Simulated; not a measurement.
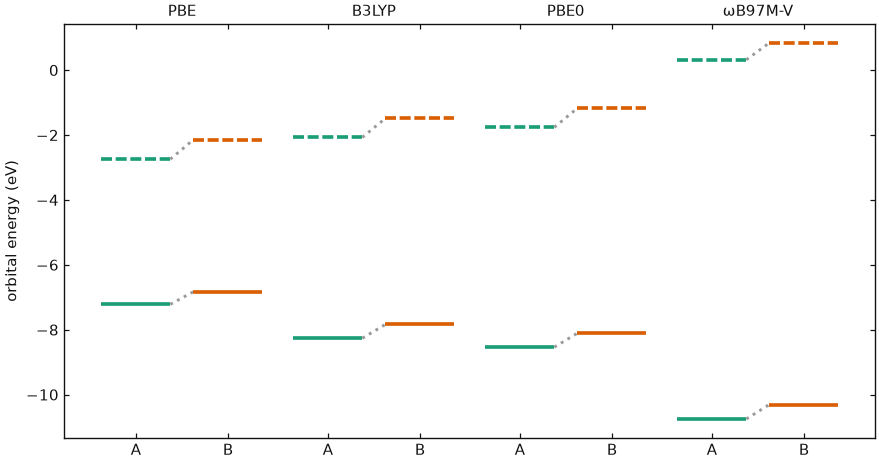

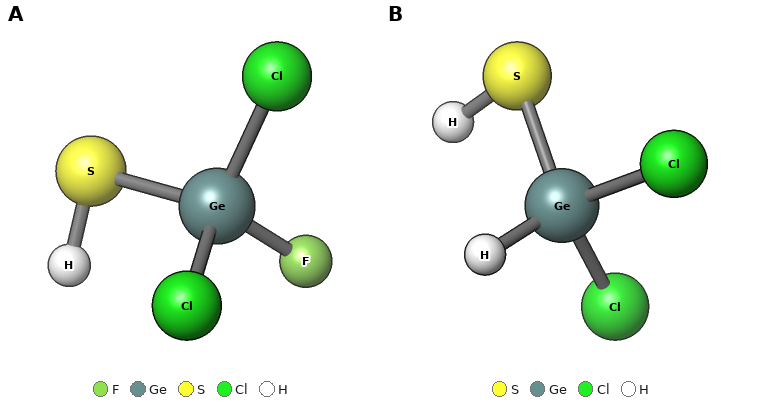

One change: A, GeHSCl₂F (SMILES [F][Ge]([SH])([Cl])[Cl]), becomes B, GeH₂SCl₂ (SMILES [SH][GeH]([Cl])[Cl]). F on Ge is replaced by H. HOMO (solid) and LUMO (dashed) computed in def2-TZVPP at PBE0-D4/def2-TZVP geometries, both minima by their frequencies, gas phase. Empty levels above zero depend strongly on the basis.

What does the change do to HOMO and LUMO?

Answer. PBE: the HOMO rises by 0.39 eV, the LUMO rises by 0.60 eV, and the separation goes from 4.47 to 4.68 eV. B3LYP: the HOMO rises by 0.42 eV, the LUMO rises by 0.59 eV, and the separation goes from 6.19 to 6.35 eV. PBE0: the HOMO rises by 0.43 eV, the LUMO rises by 0.59 eV, and the separation goes from 6.78 to 6.93 eV. ωB97M-V: the HOMO rises by 0.45 eV, the LUMO rises by 0.52 eV, and the separation goes from 11.07 to 11.15 eV.

Do the functionals agree on the effect?

Answer. They agree on the direction for both levels; the HOMO shift lies between 0.39 and 0.45 eV and the LUMO shift between 0.52 and 0.60 eV, while the separations themselves differ by up to 6.6 eV between functionals.
